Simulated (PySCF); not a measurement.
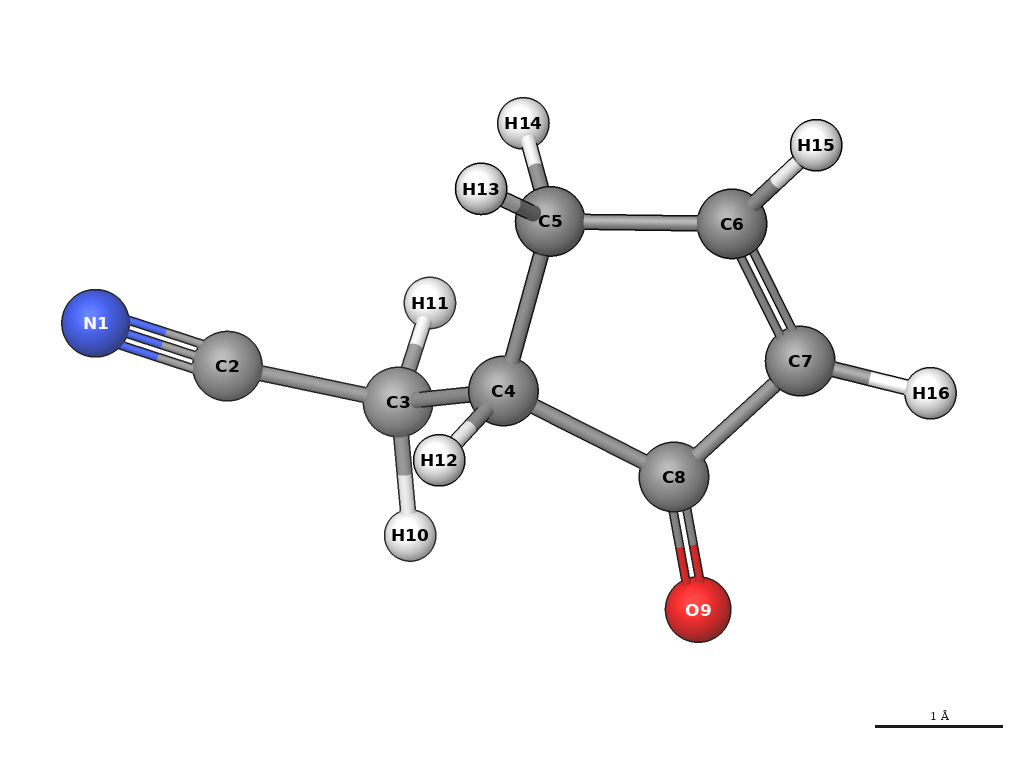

Orthographic view with a scale bar. Geometry: a frame of a GFN2-xTB molecular-dynamics simulation, not a minimum.

Reconstruct the coordinates (Å) as seen: x to the right, y up, z towards the viewer, origin at the mean of the atomic positions.

```xyz
16
C7H7NO
N   -3.56   0.17  -0.65
C   -2.52  -0.17  -0.83
C   -1.16  -0.45  -1.15
C   -0.32  -0.36   0.18
C    0.05   0.98   0.79
C    1.49   0.96   0.94
C    2.03  -0.13   0.39
C    1.03  -1.04  -0.16
O    1.22  -2.10  -0.79
H   -1.06  -1.51  -1.50
H   -0.91   0.34  -1.81
H   -0.83  -0.91   0.88
H   -0.50   1.24   1.77
H   -0.17   1.76   0.02
H    2.16   1.59   1.54
H    3.06  -0.38   0.40
```

The PBE0/pcSseg-1 NMR shielding run behind this (16 atoms in its input) needed 79 s of wall time on one thread (processor not recorded).
